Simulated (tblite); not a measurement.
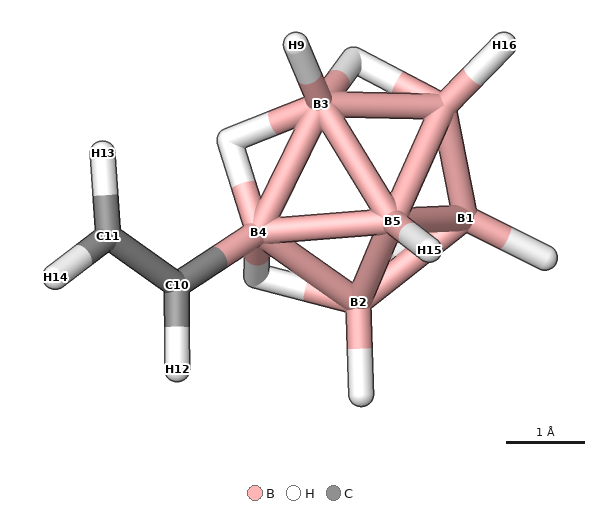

**Figure 1.** The input geometry (stick view, seen at a tilt; atoms are numbered from 1 in the order of the input). Bond lengths as drawn: B–B 1.60 to 1.87 Å, B–C 1.57 Å, B–H 1.17 to 1.39 Å, C–C 1.33 Å and C–H 1.07 to 1.08 Å.

## Geometry relaxation, with input and output: C2H12B6

System: C2H12B6 (nido-B6H10 (vinyl for H, site b on B)).
Method: GFN2-xTB geometry optimisation, gas phase (tblite 0.8.0).

## Log
```
step      E/eV     max force
  0    -480.95672    0.491
  1    -480.96254    0.266
  2    -480.96411    0.137
  3    -480.96493    0.063
  4    -480.96531    0.040
  5    -480.96551    0.032
  6    -480.96563    0.028
  7    -480.96572    0.017
  8    -480.96577    0.014
  9    -480.96580    0.014
 10    -480.96583    0.013
 11    -480.96585    0.013
 12    -480.96587    0.012
 13    -480.96588    0.009
 14    -480.96589    0.006
 15    -480.96590    0.006
 16    -480.96590    0.005
 17    -480.96591    0.005
 18    -480.96591    0.003
 19    -480.96591    0.002
```

## Trajectory as extended XYZ (Å, eV, eV/Å), 11 of the 12 frames kept, from step=0 to step=19
```
20
Properties=species:S:1:pos:R:3:forces:R:3 step=0 energy=-480.95672
B    -1.0237   -2.1204   -0.0957   -0.1300   0.0890   0.0530
B    -1.3500   -0.6014    0.7564   -0.0030   0.0100   0.2120
B     0.7504   -0.2605   -1.1507   -0.1030  -0.0640   0.1040
B    -0.2133    0.6942    0.0996    0.0100  -0.1400   0.1020
B     0.3372   -0.9610    0.4185   -0.1160   0.1260  -0.2410
B     0.1358   -1.9208   -1.1750    0.1100   0.0890   0.0180
H    -1.3867   -3.1016    0.4368   -0.0130  -0.0840   0.0450
H    -1.8808   -0.5040    1.8085    0.0370  -0.0170  -0.1460
H     1.7898    0.0852   -1.5658    0.0590   0.0240  -0.0140
C     0.2773    1.9406    0.9188    0.1150   0.0930  -0.1940
C     1.1626    2.8448    0.5080   -0.1650   0.0480   0.4600
H    -0.1336    2.0741    1.9120   -0.0200   0.0160   0.0890
H     1.6246    2.7936   -0.4528    0.1400  -0.0550  -0.3730
H     1.4862    3.6728    1.1237   -0.0440  -0.0500  -0.0030
H     1.1322   -1.2366    1.2278    0.0980  -0.0540   0.1300
H     0.8650   -2.7257   -1.6169    0.0770  -0.0860  -0.0900
H    -2.0505   -1.2478   -0.1207   -0.0260  -0.0170  -0.0090
H    -1.5007    0.6179    0.1470   -0.0170   0.0360  -0.0230
H    -0.0581    0.8678   -1.1526    0.0050   0.0410  -0.0790
H     0.0312   -0.9003   -2.0298   -0.0140  -0.0050  -0.0420
20
Properties=species:S:1:pos:R:3:forces:R:3 step=1 energy=-480.96254
B    -1.0256   -2.1191   -0.0949   -0.0990   0.0630   0.0320
B    -1.3500   -0.6013    0.7594    0.0270  -0.0050   0.0950
B     0.7489   -0.2614   -1.1492   -0.0240  -0.0100   0.0340
B    -0.2131    0.6921    0.1011    0.0090  -0.0780   0.0620
B     0.3356   -0.9592    0.4150    0.0050   0.0520  -0.0700
B     0.1374   -1.9195   -1.1748    0.0760   0.0360   0.0230
H    -1.3869   -3.1028    0.4374   -0.0050  -0.0520   0.0300
H    -1.8803   -0.5043    1.8064   -0.0040  -0.0090  -0.0520
H     1.7907    0.0855   -1.5660    0.0010   0.0040   0.0120
C     0.2789    1.9419    0.9160   -0.1520  -0.1040   0.0790
C     1.1602    2.8455    0.5146    0.1900   0.1190  -0.1430
H    -0.1339    2.0743    1.9133    0.0100  -0.0090  -0.0140
H     1.6266    2.7928   -0.4582   -0.0210  -0.0200  -0.0100
H     1.4856    3.6721    1.1236   -0.0170   0.0430   0.0810
H     1.1336   -1.2374    1.2296    0.0050  -0.0200   0.0280
H     0.8661   -2.7270   -1.6181    0.0490  -0.0510  -0.0670
H    -2.0508   -1.2480   -0.1208   -0.0240  -0.0140  -0.0060
H    -1.5010    0.6184    0.1467   -0.0120   0.0350  -0.0180
H    -0.0580    0.8683   -1.1537    0.0010   0.0270  -0.0570
H     0.0310   -0.9004   -2.0304   -0.0150  -0.0080  -0.0400
20
Properties=species:S:1:pos:R:3:forces:R:3 step=3 energy=-480.96493
B    -1.0294   -2.1167   -0.0938   -0.0300   0.0120  -0.0010
B    -1.3489   -0.6015    0.7628    0.0400  -0.0150  -0.0070
B     0.7480   -0.2616   -1.1481    0.0080   0.0270  -0.0230
B    -0.2129    0.6892    0.1035   -0.0010   0.0020   0.0210
B     0.3359   -0.9573    0.4125    0.0520  -0.0090   0.0350
B     0.1402   -1.9183   -1.1738    0.0210  -0.0220   0.0340
H    -1.3870   -3.1048    0.4386    0.0040  -0.0010   0.0070
H    -1.8806   -0.5046    1.8047   -0.0350   0.0000   0.0280
H     1.7907    0.0856   -1.5654   -0.0180  -0.0030   0.0220
C     0.2774    1.9417    0.9163    0.0280   0.0300  -0.0160
C     1.1629    2.8465    0.5129    0.0050  -0.0050   0.0050
H    -0.1338    2.0741    1.9135    0.0060   0.0020  -0.0030
H     1.6266    2.7920   -0.4602   -0.0060  -0.0080  -0.0100
H     1.4849    3.6736    1.1266   -0.0230  -0.0100   0.0160
H     1.1337   -1.2382    1.2306   -0.0310  -0.0040  -0.0210
H     0.8679   -2.7288   -1.6208    0.0090  -0.0040  -0.0310
H    -2.0518   -1.2486   -0.1211   -0.0180  -0.0100  -0.0050
H    -1.5015    0.6197    0.1459   -0.0040   0.0210  -0.0110
H    -0.0579    0.8694   -1.1559    0.0020   0.0040  -0.0180
H     0.0304   -0.9007   -2.0320   -0.0080  -0.0090  -0.0240
20
Properties=species:S:1:pos:R:3:forces:R:3 step=5 energy=-480.96551
B    -1.0318   -2.1155   -0.0935    0.0090  -0.0130  -0.0100
B    -1.3467   -0.6024    0.7640    0.0060  -0.0090   0.0130
B     0.7477   -0.2604   -1.1488   -0.0240   0.0100  -0.0190
B    -0.2129    0.6885    0.1052    0.0000   0.0230  -0.0060
B     0.3381   -0.9570    0.4129   -0.0050   0.0000  -0.0040
B     0.1422   -1.9190   -1.1717    0.0000  -0.0190   0.0200
H    -1.3869   -3.1053    0.4393    0.0020   0.0170   0.0000
H    -1.8824   -0.5048    1.8053   -0.0150  -0.0020   0.0050
H     1.7900    0.0857   -1.5642    0.0060   0.0060   0.0080
C     0.2780    1.9428    0.9158    0.0030  -0.0100  -0.0010
C     1.1640    2.8466    0.5125    0.0030   0.0120   0.0110
H    -0.1334    2.0742    1.9133    0.0110   0.0080  -0.0090
H     1.6264    2.7914   -0.4613    0.0000   0.0030   0.0010
H     1.4836    3.6736    1.1283   -0.0130  -0.0150  -0.0060
H     1.1326   -1.2388    1.2304    0.0100  -0.0140   0.0120
H     0.8689   -2.7296   -1.6232   -0.0060   0.0110  -0.0100
H    -2.0530   -1.2493   -0.1214   -0.0050  -0.0060  -0.0040
H    -1.5018    0.6212    0.1452    0.0080   0.0130  -0.0050
H    -0.0578    0.8698   -1.1574    0.0050  -0.0100   0.0040
H     0.0299   -0.9012   -2.0336    0.0040  -0.0060  -0.0010
20
Properties=species:S:1:pos:R:3:forces:R:3 step=6 energy=-480.96563
B    -1.0323   -2.1155   -0.0937    0.0100  -0.0100  -0.0050
B    -1.3459   -0.6028    0.7646   -0.0050  -0.0070   0.0160
B     0.7470   -0.2599   -1.1494   -0.0240   0.0040  -0.0140
B    -0.2129    0.6889    0.1055   -0.0050   0.0130  -0.0110
B     0.3386   -0.9569    0.4130   -0.0150   0.0020  -0.0090
B     0.1427   -1.9197   -1.1706   -0.0020  -0.0080   0.0070
H    -1.3868   -3.1050    0.4395    0.0000   0.0120   0.0020
H    -1.8832   -0.5048    1.8056   -0.0060  -0.0020  -0.0050
H     1.7900    0.0858   -1.5637    0.0060   0.0060   0.0050
C     0.2784    1.9430    0.9156   -0.0010  -0.0130   0.0020
C     1.1644    2.8468    0.5125    0.0000   0.0030  -0.0010
H    -0.1330    2.0744    1.9131    0.0090   0.0090  -0.0050
H     1.6263    2.7913   -0.4615    0.0020   0.0070   0.0050
H     1.4830    3.6733    1.1287   -0.0040  -0.0030  -0.0010
H     1.1326   -1.2393    1.2305    0.0160  -0.0120   0.0130
H     0.8690   -2.7295   -1.6241   -0.0050   0.0090  -0.0040
H    -2.0535   -1.2496   -0.1216    0.0020  -0.0040  -0.0030
H    -1.5016    0.6220    0.1448    0.0110   0.0100  -0.0030
H    -0.0576    0.8697   -1.1577    0.0060  -0.0110   0.0050
H     0.0298   -0.9015   -2.0341    0.0080  -0.0040   0.0060
20
Properties=species:S:1:pos:R:3:forces:R:3 step=10 energy=-480.96583
B    -1.0322   -2.1161   -0.0939    0.0000   0.0000   0.0060
B    -1.3456   -0.6046    0.7664    0.0020  -0.0050  -0.0070
B     0.7443   -0.2587   -1.1517    0.0060   0.0000   0.0090
B    -0.2140    0.6896    0.1050   -0.0020  -0.0080   0.0100
B     0.3382   -0.9571    0.4132    0.0020  -0.0050   0.0070
B     0.1431   -1.9207   -1.1693   -0.0020   0.0040  -0.0050
H    -1.3870   -3.1040    0.4405   -0.0030  -0.0050   0.0050
H    -1.8853   -0.5053    1.8055   -0.0060  -0.0010   0.0010
H     1.7896    0.0866   -1.5621   -0.0080   0.0010   0.0020
C     0.2791    1.9424    0.9153    0.0020   0.0040  -0.0030
C     1.1644    2.8469    0.5123    0.0000   0.0010   0.0010
H    -0.1315    2.0757    1.9126    0.0020  -0.0010   0.0020
H     1.6267    2.7923   -0.4614    0.0040   0.0060  -0.0010
H     1.4819    3.6731    1.1293    0.0000   0.0000  -0.0020
H     1.1335   -1.2409    1.2310   -0.0040   0.0030  -0.0120
H     0.8689   -2.7286   -1.6258    0.0020  -0.0010   0.0000
H    -2.0533   -1.2505   -0.1221    0.0050   0.0010  -0.0010
H    -1.5000    0.6243    0.1441    0.0000   0.0060  -0.0010
H    -0.0566    0.8682   -1.1581    0.0010  -0.0040  -0.0060
H     0.0308   -0.9022   -2.0340    0.0000   0.0020  -0.0040
20
Properties=species:S:1:pos:R:3:forces:R:3 step=12 energy=-480.96587
B    -1.0321   -2.1163   -0.0934    0.0040  -0.0070   0.0000
B    -1.3456   -0.6056    0.7666    0.0030   0.0000   0.0000
B     0.7438   -0.2584   -1.1516    0.0020   0.0020   0.0110
B    -0.2147    0.6889    0.1055    0.0060   0.0040   0.0090
B     0.3378   -0.9574    0.4136    0.0000  -0.0020  -0.0020
B     0.1431   -1.9204   -1.1696   -0.0030  -0.0040   0.0020
H    -1.3875   -3.1042    0.4413   -0.0010  -0.0010   0.0000
H    -1.8863   -0.5055    1.8052   -0.0050  -0.0010   0.0000
H     1.7889    0.0870   -1.5616    0.0000   0.0010   0.0000
C     0.2793    1.9423    0.9151    0.0020   0.0040  -0.0010
C     1.1644    2.8470    0.5122    0.0030   0.0030   0.0010
H    -0.1308    2.0761    1.9127    0.0010  -0.0030  -0.0020
H     1.6273    2.7933   -0.4614    0.0010   0.0030  -0.0010
H     1.4817    3.6733    1.1294   -0.0020  -0.0030  -0.0020
H     1.1338   -1.2413    1.2303    0.0000   0.0010  -0.0050
H     0.8690   -2.7284   -1.6262    0.0000   0.0020   0.0020
H    -2.0527   -1.2506   -0.1222   -0.0010   0.0020  -0.0030
H    -1.4994    0.6256    0.1438   -0.0060   0.0030  -0.0010
H    -0.0561    0.8674   -1.1587    0.0000  -0.0040  -0.0010
H     0.0312   -0.9022   -2.0341   -0.0040   0.0010  -0.0060
20
Properties=species:S:1:pos:R:3:forces:R:3 step=13 energy=-480.96588
B    -1.0320   -2.1165   -0.0932    0.0030  -0.0060  -0.0010
B    -1.3456   -0.6060    0.7666    0.0010   0.0030   0.0030
B     0.7436   -0.2583   -1.1513   -0.0010   0.0020   0.0060
B    -0.2148    0.6888    0.1059    0.0050   0.0060   0.0040
B     0.3377   -0.9576    0.4137   -0.0010  -0.0010  -0.0050
B     0.1430   -1.9204   -1.1697   -0.0030  -0.0050   0.0020
H    -1.3877   -3.1043    0.4416    0.0000   0.0000  -0.0010
H    -1.8868   -0.5057    1.8051   -0.0030  -0.0020  -0.0020
H     1.7886    0.0871   -1.5614    0.0030   0.0010   0.0000
C     0.2794    1.9424    0.9150    0.0020   0.0010   0.0010
C     1.1644    2.8471    0.5121    0.0030   0.0020  -0.0010
H    -0.1306    2.0762    1.9127    0.0010  -0.0030  -0.0020
H     1.6275    2.7937   -0.4614    0.0000   0.0020  -0.0010
H     1.4816    3.6733    1.1294   -0.0010   0.0000  -0.0010
H     1.1338   -1.2414    1.2299    0.0040   0.0000   0.0000
H     0.8691   -2.7282   -1.6262   -0.0010   0.0020   0.0030
H    -2.0525   -1.2506   -0.1223   -0.0010   0.0020  -0.0030
H    -1.4993    0.6261    0.1436   -0.0050   0.0010  -0.0010
H    -0.0560    0.8669   -1.1589   -0.0010  -0.0040   0.0030
H     0.0313   -0.9022   -2.0343   -0.0040   0.0000  -0.0040
20
Properties=species:S:1:pos:R:3:forces:R:3 step=15 energy=-480.96590
B    -1.0318   -2.1169   -0.0931   -0.0010  -0.0010  -0.0010
B    -1.3455   -0.6062    0.7668   -0.0010   0.0030   0.0010
B     0.7435   -0.2581   -1.1508   -0.0020   0.0000  -0.0030
B    -0.2147    0.6888    0.1065    0.0000   0.0010  -0.0020
B     0.3376   -0.9578    0.4136    0.0000   0.0000  -0.0010
B     0.1427   -1.9206   -1.1697   -0.0010   0.0000  -0.0010
H    -1.3878   -3.1044    0.4419    0.0000  -0.0020   0.0000
H    -1.8874   -0.5059    1.8049   -0.0020  -0.0010  -0.0020
H     1.7885    0.0873   -1.5612    0.0020   0.0000   0.0010
C     0.2796    1.9426    0.9150    0.0020   0.0000   0.0010
C     1.1646    2.8473    0.5120    0.0010   0.0010  -0.0010
H    -0.1303    2.0761    1.9126    0.0010  -0.0010   0.0010
H     1.6277    2.7942   -0.4615    0.0000   0.0010  -0.0020
H     1.4814    3.6734    1.1294    0.0010   0.0030   0.0010
H     1.1341   -1.2415    1.2295    0.0040  -0.0010   0.0010
H     0.8691   -2.7281   -1.6262    0.0010   0.0000   0.0020
H    -2.0523   -1.2505   -0.1226    0.0000   0.0010  -0.0020
H    -1.4995    0.6266    0.1435   -0.0020  -0.0010   0.0010
H    -0.0559    0.8664   -1.1590   -0.0010  -0.0030   0.0050
H     0.0312   -0.9022   -2.0346   -0.0020  -0.0010   0.0020
20
Properties=species:S:1:pos:R:3:forces:R:3 step=17 energy=-480.96591
B    -1.0318   -2.1172   -0.0931   -0.0030   0.0030   0.0000
B    -1.3456   -0.6060    0.7668    0.0000   0.0000  -0.0030
B     0.7434   -0.2580   -1.1508    0.0010  -0.0020  -0.0040
B    -0.2147    0.6890    0.1066   -0.0020  -0.0020   0.0000
B     0.3376   -0.9579    0.4135    0.0020   0.0000   0.0030
B     0.1426   -1.9206   -1.1697    0.0010   0.0020  -0.0010
H    -1.3879   -3.1046    0.4420    0.0000  -0.0010  -0.0010
H    -1.8877   -0.5060    1.8048   -0.0020  -0.0010   0.0000
H     1.7886    0.0874   -1.5610   -0.0010  -0.0010   0.0020
C     0.2798    1.9426    0.9150    0.0010   0.0000   0.0000
C     1.1647    2.8475    0.5119    0.0000   0.0010   0.0010
H    -0.1301    2.0760    1.9126    0.0020   0.0000   0.0010
H     1.6278    2.7945   -0.4616   -0.0010   0.0010  -0.0010
H     1.4814    3.6736    1.1294    0.0010   0.0020   0.0000
H     1.1344   -1.2416    1.2294    0.0000   0.0000  -0.0010
H     0.8692   -2.7280   -1.6260    0.0020  -0.0010   0.0000
H    -2.0522   -1.2503   -0.1228    0.0010   0.0000  -0.0010
H    -1.4997    0.6267    0.1435    0.0000  -0.0010   0.0010
H    -0.0559    0.8659   -1.1587   -0.0010   0.0000   0.0020
H     0.0310   -0.9022   -2.0346   -0.0010  -0.0010   0.0020
20
Properties=species:S:1:pos:R:3:forces:R:3 step=19 energy=-480.96591
B    -1.0320   -2.1173   -0.0931    0.0000   0.0010   0.0000
B    -1.3456   -0.6059    0.7667    0.0000  -0.0010  -0.0010
B     0.7433   -0.2581   -1.1509    0.0010  -0.0020   0.0000
B    -0.2148    0.6889    0.1067    0.0010  -0.0010   0.0020
B     0.3377   -0.9579    0.4135    0.0000   0.0010   0.0010
B     0.1425   -1.9206   -1.1698    0.0010   0.0000   0.0020
H    -1.3879   -3.1048    0.4420    0.0000   0.0010  -0.0020
H    -1.8881   -0.5062    1.8046   -0.0010   0.0000  -0.0010
H     1.7886    0.0873   -1.5608   -0.0010  -0.0010   0.0000
C     0.2801    1.9427    0.9150    0.0000   0.0000   0.0000
C     1.1648    2.8477    0.5119   -0.0010   0.0010   0.0010
H    -0.1298    2.0760    1.9127    0.0020   0.0000   0.0000
H     1.6277    2.7948   -0.4618   -0.0010   0.0010   0.0010
H     1.4814    3.6739    1.1295    0.0000   0.0000  -0.0020
H     1.1346   -1.2417    1.2292   -0.0010   0.0000  -0.0010
H     0.8693   -2.7280   -1.6259    0.0000   0.0000   0.0000
H    -2.0520   -1.2503   -0.1230    0.0000  -0.0010  -0.0010
H    -1.4998    0.6268    0.1435    0.0010   0.0000   0.0010
H    -0.0559    0.8656   -1.1583   -0.0010   0.0020  -0.0010
H     0.0307   -0.9023   -2.0345   -0.0010   0.0000   0.0010
```

The run was set up as follows.

## The input
```
{"job": {"xc": "GFN2-xTB", "basis": "xTB", "kind": "relax"}, "charge": 0, "multiplicity": 1}
B     -1.023700    -2.120400    -0.095700
B     -1.350000    -0.601400     0.756400
B      0.750400    -0.260500    -1.150700
B     -0.213300     0.694200     0.099600
B      0.337200    -0.961000     0.418500
B      0.135800    -1.920800    -1.175000
H     -1.386700    -3.101600     0.436800
H     -1.880800    -0.504000     1.808500
H      1.789800     0.085200    -1.565800
C      0.277300     1.940600     0.918800
C      1.162600     2.844800     0.508000
H     -0.133600     2.074100     1.912000
H      1.624600     2.793600    -0.452800
H      1.486200     3.672800     1.123700
H      1.132200    -1.236600     1.227800
H      0.865000    -2.725700    -1.616900
H     -2.050500    -1.247800    -0.120700
H     -1.500700     0.617900     0.147000
H     -0.058100     0.867800    -1.152600
H      0.031200    -0.900300    -2.029800
```

The first line tells a small driver script what to run in tblite; the rest is the geometry in Å.

Launched with:
```bash
OMP_NUM_THREADS=1 python <driver script> task.json out
```

## Results in brief

- outcome: converged
- total energy: −480.9659 eV
- hardware: 1 CPU thread, shared host
- peak memory: 0.17 GiB

The GFN2-xTB geometry optimisation behind this (20 atoms in its input) needed 0.15 s of wall time on one thread of Arm Neoverse V1. The machine was shared with other jobs.
